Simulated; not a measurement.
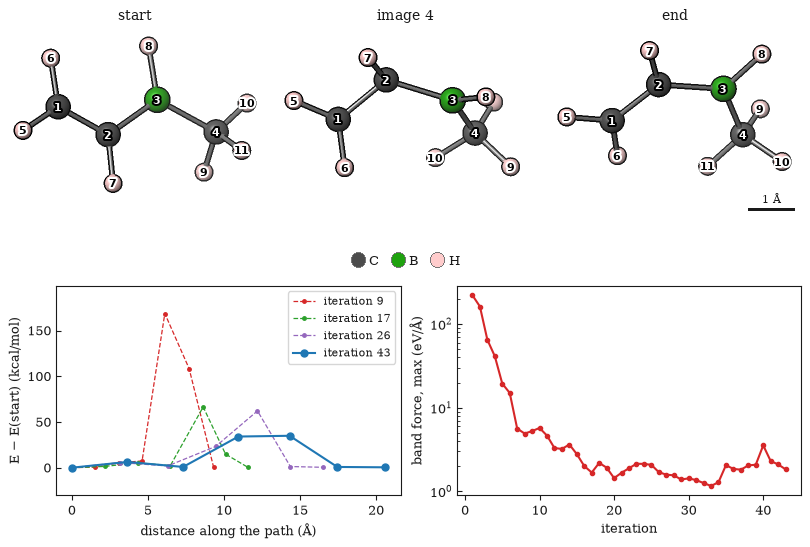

NEB run on C3H7B. Images are numbered from 0 (start) to 6 (end). The plot follows the band through its iterations. Style: ball-and-stick. Shown at a tilt.

Theory: RKS B3LYP-D4/def2-SVP. Run with 5 movable images; climbing image; force threshold 0.03 eV/Å; iteration limit 43; starting path through a guess of the saddle point.

Question: Judge this run.

Answer: The result isn't final. The band hadn't converged when the run stopped after 43 iterations. The largest component of the band force went from 220 to 1.8 eV/Å. The barrier read from it is provisional: over the last two iterations the highest image moved from 55.7 kcal/mol to 34.9 kcal/mol. The first iteration put the highest image at 1863.0 kcal/mol. The highest point, image 4, lies 34.9 kcal/mol above the start and 34.5 kcal/mol above the end; the end is at +0.4 kcal/mol relative to the start. The profile has 2 maxima (images 1, 4) with a dip at image 2 (+0.8 kcal/mol), which on an unconverged band is provisional.

Timing: the B3LYP-D4/def2-SVP path search behind this (11 atoms in its input) lasted 22 min of wall time on one thread (processor not recorded). Launch command: `dft run input.yaml --threads 1 --pin off --max-ram 2048MiB --backend cpu --events-out ev --progress --plain --runs-dir out`. The program was a development build.
